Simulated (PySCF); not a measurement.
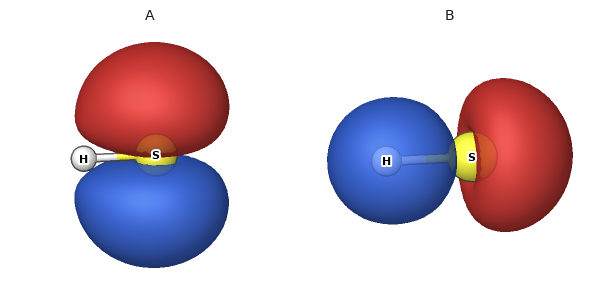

Figure 1: SH (charge −1). Two frontier orbitals, each drawn at the value that holds 80 % of its norm (red and blue are the two phases), in no order; of a degenerate pair one member is drawn.

All numbers below come from PySCF, PBE0/aug-cc-pVDZ(-PP), non-relativistic Hamiltonian with scalar-relativistic core potentials where named, at a bond length of 1.354 Å.

Question: Label each orbital by symmetry, say whether it is occupied, and order them by energy.

Answer: Orbital B: σ, occupied, −3.75 eV; mainly on S (65 %).
Orbital A: π, occupied, −0.04 eV; mainly on S (100 %).
